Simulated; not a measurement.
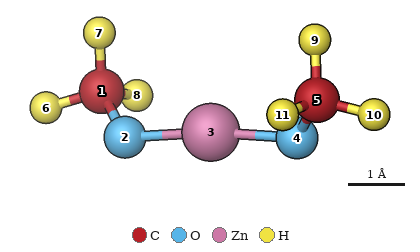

Figure 1. The input geometry (ball-and-stick view, seen at a tilt; atoms are numbered from 1 in the order of the input). Sticks mark near contacts.

## Single-point calculation of C2H6O2Zn

C2H6O2Zn, SMILES C[O][Zn][O]C, set up with RHF, rpa/pcseg-2.

The geometry comes from this level: PBE0-D4/def2-TZVP.

**Input file**
```yaml
crystal:
  periodic: [true, true, true]
  atoms:
    - {symbol: C, position_ang: [-0.715351, -0.890906, 2.491965]}
    - {symbol: O, position_ang: [0.039419, 0.119770, 1.882177]}
    - {symbol: Zn, position_ang: [0.526907, 0.159129, 0.187999]}
    - {symbol: O, position_ang: [1.187398, 0.251048, -1.444347]}
    - {symbol: C, position_ang: [0.559419, 0.843802, -2.547609]}
    - {symbol: H, position_ang: [-0.858618, -0.627703, 3.545692]}
    - {symbol: H, position_ang: [-1.712029, -1.007818, 2.045121]}
    - {symbol: H, position_ang: [-0.218488, -1.870029, 2.462974]}
    - {symbol: H, position_ang: [-0.399849, 0.370590, -2.797839]}
    - {symbol: H, position_ang: [1.214708, 0.734390, -3.418688]}
    - {symbol: H, position_ang: [0.376486, 1.917718, -2.407434]}
basis:
  gaussian: {orbitals: pcseg-2, point_charges: [{charge: 0.50, position_ang: [6.163, 0.400, -0.473]}]}
hamiltonian: {xc: {name: HF}}
correlation: {method: rpa}
accuracy: high
scf: {lower_state_search: light}
```

Hardware: 4 threads of Arm Neoverse V2, 23 GiB of memory available, shared host.

Launched with:
```bash
dft run in.yaml --threads 4 --pin off --events-out ev --progress --plain --max-ram 10444MiB
```

**Log**
```
Error: YAML parse error: error: line 2 column 3: crystal: missing field `lattice` (a structure is typed as `lattice` and `atoms`, a molecule's as `atoms` in Å alone, or read from a run's directory, `checkpoint`)
 --> <input>:2:3
  |
1 | crystal:
2 |   periodic: [true, true, true]
  |   ^ crystal: missing field `lattice` (a structure is typed as `lattice` and `atoms`, a molecule's as `atoms` in Å alone, or read from a run's directory, `checkpoint`)
3 |   atoms:
4 |     - {symbol: C, position_ang: [-0.715351, -0.890906, 2.491965]}
  |
```

**Outcome**

```tsv
quantity	value
outcome	refused by the program
```

**What went wrong**

A setting was made wrong on purpose: periodic. The program refused the input: “YAML parse error: error: line 2 column 3: crystal: missing field `lattice` (a structure is typed as `lattice` and `atoms`, a molecule's as `atoms` in Å alone, or read from a run's directory, `checkpoint`) --> <input>:2:3 | 1 | crystal: 2 | periodic: [true, true, true] | ^ crystal: missing field `lattice` (a structure …”

Run time: the run behind this (11 atoms in its input) lasted 0.05 s of wall time on 4 threads of Arm Neoverse V2. The machine was shared, so the time is rough. The program was a development build.
